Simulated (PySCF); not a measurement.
**F₂GeH₂O: density, localisation and related maps**

Input

```
{"job": {"kind": "inter", "xc": "wB97M-D3(BJ)", "basis": "def2-TZVPD", "pairs": false}, "charge": 0, "multiplicity": 1, "parts": [{"atoms": "0-2", "charge": 0, "multiplicity": 1}, {"atoms": "3-5", "charge": 0, "multiplicity": 1}]}
F     -0.396377    -1.452142    -1.271666
Ge     0.671359    -0.573351    -0.113691
F     -0.650172     0.060650     0.930401
O      0.282852    -2.423212     1.074854
H     -0.239043    -2.899736     0.410892
H     -0.361060    -2.085262     1.714721
```

Command:

```sh
OMP_NUM_THREADS=1 python cluster_run.py task.json out
```

Geometry: PBE0-D3(BJ)/def2-SVPD.

Method: wB97M-D3(BJ)/def2-TZVPD, SCF density, gas phase in PySCF.

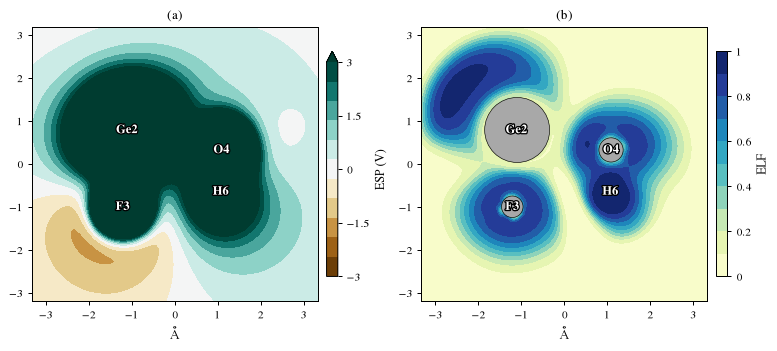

Figure 1. (a) molecular electrostatic potential; (b) electron localisation function on the plane of atoms Ge2, O4 and H6. Grey discs cover the atomic cores in the ELF map.

What do the fields say about this system?

- Atoms in the plane: Ge, F, O and H.
- Ge–F (1.80 Å): the ELF peaks at about 0.80 in the valence shell of F, 0.5 Å from its nucleus, and is about 0.25 at the midpoint.
- Ge–O (2.23 Å): the ELF is about 0.25 at the midpoint.
- O–H (0.97 Å): the ELF climbs to about 1 towards the hydrogen, as it does in any bond to H (an ordinary covalent bond to hydrogen).
- The ELF also peaks beside F3 and O4, away from the bonds: lone-pair regions.
- In this plane, outside the dense part of the molecule, the potential is most negative (−1.5 V) near F3.

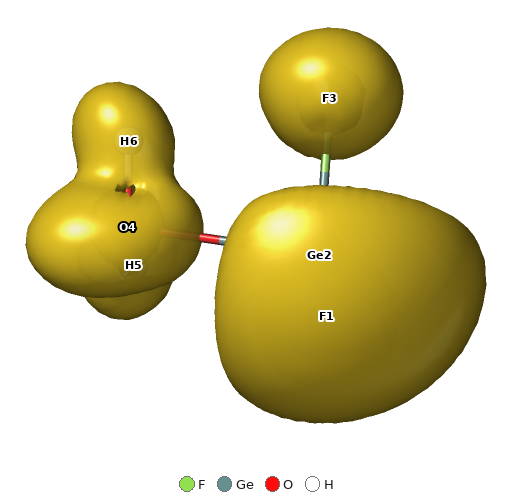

Figure 2. Isosurface of the electron localisation function at 0.75 (yellow), seen at a tilt. Only the valence region is drawn (cores and ρ < 0.01 e/Å³ removed).

Identify the bonds, lone pairs and shells in this picture.

The ELF exceeds this value in one lobe on Ge, pointing away from the bonds (lone pairs), two regions wrapped around F (the valence shell of each) and one joined region spread over several atoms (H, O), in which their bonds and any lone pairs are merged.

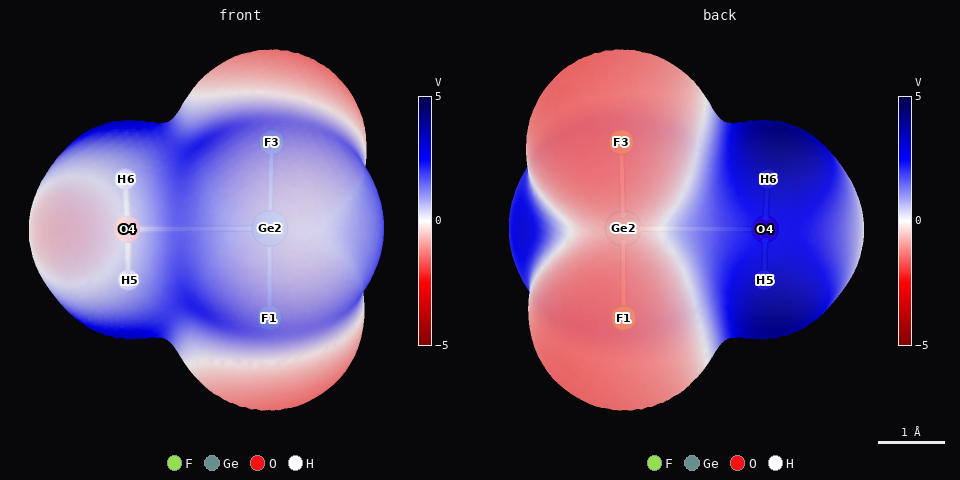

Figure 3. The molecular electrostatic potential painted on the density surface at 0.004 e/bohr³, seen from the front and from behind; the colour scale runs from red (negative) to blue (positive).

Where is the surface potential most negative and most positive?

The most negative region (about −1.5 V, or −35 kcal/mol for a unit charge) lies over F1 and F3, the most positive (about +4.2 V, or +97 kcal/mol for a unit charge) over H5 and H6.

What dipole moment does the calculation give?

Its dipole moment is 2.31 D.

Cost: the PySCF run behind this (6 atoms in its input) needed 35 s of wall time on one thread of Intel Xeon 6975P-C, with a peak memory of 0.61 GiB. The host was shared, so the time is rough.
